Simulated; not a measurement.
**LiCl: Wannier-function calculation**

LiCl (2 atoms in the cell), computed with maximally localised Wannier functions of PBE bands, plane waves, PAW, no spin polarisation.

The structure was built on a prototype by a generator. The geometry comes from this level: r2SCAN. It belongs to a series of runs on one base structure; here: cation s and anion p, disentangled.

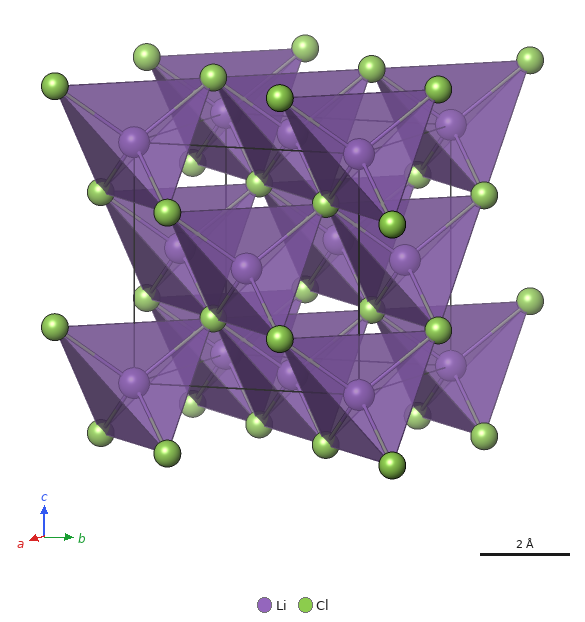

*The input geometry (polyhedral view of the cell 4 times as large as that of the calculation, set on its symmetry axes, seen slightly off an axis; polyhedra are completed across the faces of the cell).*

The input:
```yaml
crystal:
  lattice:
    - [0.0, 2.7330425217, 2.7330425217]
    - [2.7330425217, 0.0, 2.7330425217]
    - [2.7330425217, 2.7330425217, 0.0]
  atoms:
    - { symbol: Li, position: [0.0, 0.0, 0.0] }
    - { symbol: Cl, position: [0.25, 0.25, 0.25] }
kpoints:
  mp_grid: { grid: [6, 6, 6] }
  band_path:
    path:
      - [[0.0, 0.0, 0.0], [-0.5, -0.5, -3.472368371864e-34], [-0.375, -0.375, 0.25]]
      - [[-0.375, -1.398877389212e-17, 0.375], [0.0, 0.0, 0.0], [-9.325849261415e-18, -9.325849261415e-18, 0.5], [-0.5, -0.25, 0.25], [-0.5, -0.5, -3.472368371864e-34]]
    npoints: 10
hamiltonian:
  xc: pbe
scf:
  occupations: { method: fixed }
  n_extra_bands: 6
output:
  forces: false
  stress: false
  eigenvalues: true
  wannier:
    kmesh: [6, 6, 6]
    projections: [{ species: Li, l: s, shell: 2 }, { species: Cl, l: p, shell: 3 }]
    minimise: true
    write_hr: true
    conv_tol: 1.0e-08
    max_iter: 3000
    disentanglement: { window: [-10.21, 17.84], frozen_window: [-7.21, 6.64] }
  write_density: true
  write_potential: true
  elf: true
  volumetric_format: npy
```

File wannier.win:
```
! dft wannier90 interface
! projections by site (counted from 0) and shell: 0 2S, 1 3P
! states of the run's bands (counted from 1): 1-15
num_bands = 15
num_wann  = 4
num_iter  = 2000
conv_tol = 1e-8
conv_window = 5
dis_win_min = -10.21
dis_win_max = 17.84
dis_froz_min = -7.21
dis_froz_max = 6.64
dis_num_iter = 10000
guiding_centres = true
write_hr = true

begin unit_cell_cart
Ang
                      0.0             2.7330425217             2.7330425217
             2.7330425217                      0.0             2.7330425217
             2.7330425217             2.7330425217                      0.0
end unit_cell_cart

begin atoms_frac
Li                       0.0                      0.0                      0.0
Cl                      0.25                     0.25                     0.25
end atoms_frac

mp_grid = 6 6 6
```

Command:
```bash
dft run input.yaml --threads 4 --pin off --max-ram 3686MiB --backend cpu --events-out ev --progress --plain --runs-dir out
```

Log:
```
scf.n_extra_bands = 6 over 5 filled bands (N_el = 10.0): the run solves 11 bands
Engine: dft, x86_64-unknown-linux-gnu
Pseudopotentials: kind: paw
Pseudopotential: Li, paw, valence charge 3, recommended cutoff 420 eV (normal), Li.paw
Pseudopotential: Cl, paw, valence charge 7, recommended cutoff 420 eV (normal), Cl.paw
Functional definition: PBE
  parameter kappa = 0.804
  parameter beta = 0.06672455060314922
  exchange = pbe_x(kappa = kappa, mu = beta*pi^2/3)
  correlation = pbe_c(beta = beta)
Crystal: 2 atoms, lattice volume = 40.829 Å³
Basis set: ecut = 420 eV, 821 PW (Γ)
Bands: 11, of which v1, the nominal top of the filled ones, is band 5 counted from 1 (4 counted from 0)
Symmetry: 24 space group operations
Space group: F-43m (ITA 216), of the structure as read, at distance tolerance 3.4e-5 Å
k-points: 16 of 216 (time reversal used)
Non-local potential: Li, projectors of the file, l = 0: 3, l = 1: 2, l = 2: 1
Non-local potential: Cl, projectors of the file, l = 0: 2, l = 1: 2, l = 2: 2
PAW form: soft (Blöchl's): semilocal exchange-correlation on the pseudo side does not see the compensation charge
PAW one-centre angular grid: Li, 110 points (default); XC on 64 Gauss nodes
PAW one-centre angular grid: Cl, 110 points (default); XC on 64 Gauss nodes
Initial density: superposition of atomic densities (neutral atoms: chi_scale 0, normalization atom), corrected by the library's trained network
Initial wavefunctions: pseudopotential atomic-orbital guess
Functional: x = pbe(κ = 0.804, μ = 0.2195149727645171), c = pbe(β = 0.06672455060314922)
SCF iter   1: F=—  HF=-1287.874515 eV  |F-HF|=—  |Δ(HF+E_count)|=         —  Δρ=2.68e-4  dr2=1.62e-5  ethr=1.77e-3  ⟨swp⟩=5.1  Hψ=1017  notcnv=0  defer=51
preconditioner: auto → none  [insulator: Δε(μ)=6.054 eV  Ē_g=15.369 eV  n_scr=8 (ndim 8)  ℏωp=16.4 eV  f_vac=0.038  ε∞_Penn≈2.1]
SCF iter   2: F=—  HF=-1287.874508 eV  |F-HF|=—  |Δ(HF+E_count)|=   6.95e-6  Δρ=1.13e-4  dr2=2.90e-6  ethr=1.62e-7  ⟨swp⟩=2.5  Hψ=440  notcnv=0  defer=60
SCF iter   3: F=—  HF=-1287.874504 eV  |F-HF|=—  |Δ(HF+E_count)|=   4.35e-6  Δρ=3.57e-5  dr2=6.85e-7  ethr=2.90e-8  ⟨swp⟩=2.1  Hψ=206  notcnv=0  defer=60
iter 4 did not close the SCF: its close was put off for the readings that it lacked (scf_convergence_deferred on its scf_iter line)
SCF iter   4: F=-1287.874504 eV  HF=-1287.874504 eV  |F-HF|=1.48e-8  |Δ(HF+E_count)|=   2.14e-7  Δρ=5.56e-6  dr2=1.16e-8  ethr=6.85e-9  ⟨swp⟩=2.0  Hψ=200  notcnv=0  defer=60
iter 5 did not close the SCF: its close was put off for the readings that it lacked (scf_convergence_deferred on its scf_iter line)
SCF iter   5: F=-1287.874504 eV  HF=-1287.874504 eV  |F-HF|=1.02e-9  |Δ(HF+E_count)|=   2.08e-8  Δρ=1.36e-6  dr2=3.45e-10  ethr=1.16e-10  ⟨swp⟩=2.0  Hψ=216  notcnv=0  defer=60
SCF iter   6: F=-1287.874504 eV  HF=-1287.874504 eV  |F-HF|=1.82e-12  |Δ(HF+E_count)|=  9.06e-10  Δρ=1.39e-7  dr2=6.56e-12  ethr=3.45e-12  ⟨swp⟩=5.4  Hψ=976  notcnv=0
SCF 1 converged in 6 iterations: F = -1287.874504 eV  dr2 = 6.56e-12
  greatest PAW one-centre occupation: 1.000 electrons in one spin orbital (limit 2), on the Li atom at site 0 (counted from 0), in its partial waves of l = 0
```

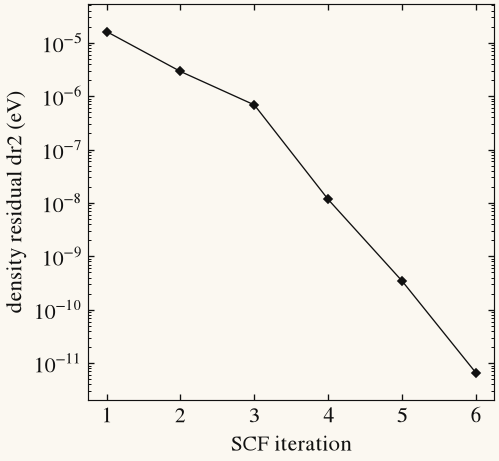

*Convergence of the self-consistent field: density residual dr2 against the SCF iteration.*

The residual falls at every step.

```
NSCF: frozen V_eff on 62 k-points
NSCF: frozen V_eff on 19 k-points
the Wannier pass solved 19 of the 216 points of its mesh, and has the states at the others by symmetry: states obtained by the crystal's operations at points that were solved too leave a residual of 3.16e-13 eV (read by the count's bands and the next), within 6.67e-6 eV
NSCF: frozen V_eff on 19 k-points
the Wannier pass solved 19 of the 216 points of its mesh, and has the states at the others by symmetry: states obtained by the crystal's operations at points that were solved too leave a residual of 3.40e-13 eV (read by the count's bands and the next), within 6.67e-6 eV
NSCF: frozen V_eff on 19 k-points
the Wannier pass solved 19 of the 216 points of its mesh, and has the states at the others by symmetry: states obtained by the crystal's operations at points that were solved too leave a residual of 1.96e-13 eV (read by the count's bands and the next), within 6.67e-6 eV
SCF converged after 6 iterations
Free energy (F): -1287.874504 eV
Harris-Foulkes:  -1287.874504 eV  (|F-HF|=1.82e-12)
Internal energy: -1287.874504 eV  (E = F + TS)
E sigma→0 (E₀):  -1287.874504 eV
Fermi energy:    -0.210222 eV
--- Per-component energies (eV) ---
  E_band       = -117.979407
  E_kinetic    = 183.901908
  E_local      = -396.172054  (includes V_loc(G=0)·N_el)
  E_nonlocal   = -4.646188
  E_hartree    = 122.723464
  E_xc         = -118.550825
  E_vxc        = -136.722921  (∫ρ·V_xc dr)
  E_paw        = -680.499157  (= ΣΔE_a)
  E_vpaw       = -9.787218  (= ΣTr[D̂ρ^β])
  E_aug_tail   = 0.000102  (compensation charges beyond the density's cutoff)
  E_ewald      = -394.631755
  E_smearing   = -0.000000  (= −TS)
  E_closure    = 0.000000  (closes the sum)
  Σ components = -1287.874504   (vs F -1287.874504, Δ=0.00e0)
--- Band table (eV; the first three rows and the last of 16) ---
  k-point 0: bands = ["-43.0291", "-12.9454", "-0.2102", "-0.2102", "-0.2102", "5.8392", "9.8991", "9.8991", "9.8991", "14.0778", "14.0778"]
  k-point 1: bands = ["-43.0287", "-12.8752", "-0.8226", "-0.2880", "-0.2880", "6.5156", "10.0724", "10.1679", "10.1679", "13.4586", "13.4586"]
  k-point 2: bands = ["-43.0280", "-12.7274", "-1.8146", "-0.4336", "-0.4336", "7.6545", "10.2328", "10.2328", "10.3619", "14.0145", "14.0145"]
  k-point 15: bands = ["-43.0271", "-12.5547", "-1.7116", "-1.2425", "-1.1611", "7.3973", "10.0737", "11.4158", "12.1600", "13.8732", "15.8175"]
Wannier search: line search 1 of at most 3000: gauge-dependent spread (as the search counts it) 0.0762035 Å², largest recent change 5.7e-2 Å² and fall left 1.4e-5 Å² against conv_tol 1.0e-8 Å², 0 stops escaped
```

File rho_z.tsv:
```
# z_ang	rho[e/angstrom^3]
# format = dft-planar-average/11
# lattice	0.000000000	2.733042522	2.733042522
# lattice	2.733042522	0.000000000	2.733042522
# lattice	2.733042522	2.733042522	0.000000000
# sites	2
# site	3	0.000000000	0.000000000	0.000000000
# site	17	1.366521261	1.366521261	1.366521261
0.000000	4.359316e-1
0.143152	4.625743e-1
0.286304	4.505459e-1
0.429456	4.250225e-1
0.572608	4.051181e-1
0.715760	3.940393e-1
0.858912	3.861446e-1
1.002064	3.796155e-1
1.145217	3.750748e-1
1.288369	3.666076e-1
1.431521	3.440271e-1
1.574673	3.025221e-1
1.717825	2.477247e-1
1.860977	1.916030e-1
2.004129	1.433726e-1
2.147281	1.058867e-1
2.290433	7.834769e-2
2.433585	5.902740e-2
2.576737	4.625490e-2
2.719889	3.879415e-2
2.863041	3.626251e-2
3.006193	3.886029e-2
3.149345	5.031179e-2
3.292498	8.327497e-2
3.435650	1.520947e-1
3.578802	2.536535e-1
3.721954	3.602478e-1
```

File v_z.tsv:
```
# z_ang	v_es[eV]	v_tot[eV]
# format = dft-planar-average/11
# xc	pbe
# density_cutoff_ev	1680
# datasets	Li=:simpson_from_first_knot:soft	Cl=:simpson_from_first_knot:soft
# lattice	0.000000000	2.733042522	2.733042522
# lattice	2.733042522	0.000000000	2.733042522
# lattice	2.733042522	2.733042522	0.000000000
# sites	2
# site	3	0.000000000	0.000000000	0.000000000
# site	17	1.366521261	1.366521261	1.366521261
0.000000	1.189409e-1	-8.392506e0
0.143152	-8.618714e-1	-9.908560e0
0.286304	-1.807829e0	-1.126842e1
0.429456	-2.565781e0	-1.231174e1
0.572608	-3.039000e0	-1.298669e1
0.715760	-3.210964e0	-1.328984e1
0.858912	-3.130462e0	-1.325374e1
1.002064	-2.844070e0	-1.289148e1
1.145217	-2.259840e0	-1.210748e1
1.288369	-1.321108e0	-1.087142e1
1.431521	-8.948513e-2	-9.231071e0
1.574673	1.358657e0	-7.285739e0
1.717825	2.880287e0	-5.219269e0
1.860977	4.249675e0	-3.259972e0
2.004129	5.229392e0	-1.693623e0
2.147281	5.759964e0	-6.042220e-1
2.290433	5.993356e0	1.561937e-1
2.433585	6.031603e0	6.295658e-1
2.576737	5.922829e0	8.568147e-1
2.719889	5.700442e0	8.604425e-1
2.863041	5.402143e0	6.275131e-1
3.006193	4.960653e0	8.973941e-2
3.149345	4.304010e0	-8.811745e-1
3.292498	3.511713e0	-2.234315e0
3.435650	2.672540e0	-3.763571e0
3.578802	1.828565e0	-5.338547e0
3.721954	1.000513e0	-6.880415e0
```

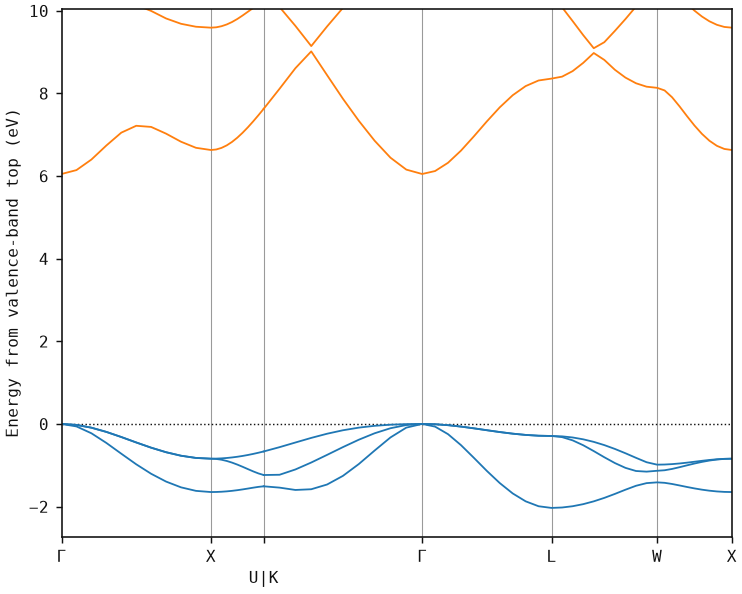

*Band structure along Γ–X–U|K–Γ–L–W–X, with energies from the valence-band top.*

There is a gap of 6.05 eV on this path, direct, at Γ.

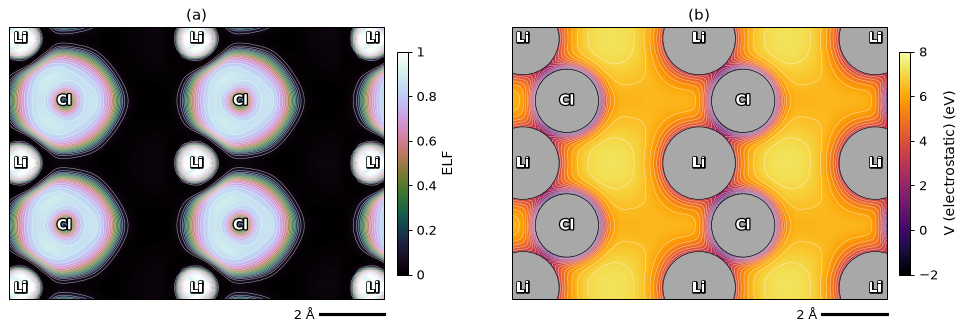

*(a) ELF; (b) electrostatic potential energy of an electron on the (101) plane of the conventional cell. Grey discs, where drawn, cover atomic cores.*

Atoms in the plane: Li and Cl. Li–Cl (2.37 Å): the ELF is about 0.85 at the midpoint. The strong features right at Li lie inside the PAW spheres (semicore, d or f shells) and say nothing about bonding. Outside the cores the potential energy rises away from the atoms and is highest about 2.4 Å from the nearest atoms; outside the discs it spans about 8 eV, and its zero is arbitrary. Core electrons are frozen (PAW), so the fields are smoothed inside the atomic spheres.

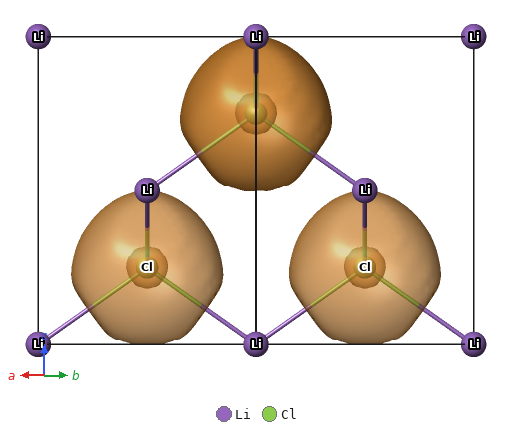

*Isosurface of the electron localisation function at 0.65 (orange), seen along [110]. Only the valence region is drawn (cores and ρ < 0.01 e/Å³ removed). Sticks mark near contacts. The outline is the cell set on symmetry axes.*

Along the contacts the grid gives the following. Li–Cl (2.37 Å): the ELF is about 0.85 at the midpoint.

Results in brief:

```csv
quantity,value
outcome,converged
space group (tolerance 0.01 Å),F-43m (216)
electrons treated,10
free energy,−1287.8745 eV
total spread of the Wannier functions,6.472 Å²
Fermi energy,−0.210 eV
gap on the k-point mesh,6.05 eV
hardware,"4 threads of AMD EPYC (Zen 5), 32 GiB of memory available, shared host"
wall time,0.76 s (CPU time 2.2 s)
peak memory,0.36 GiB
```
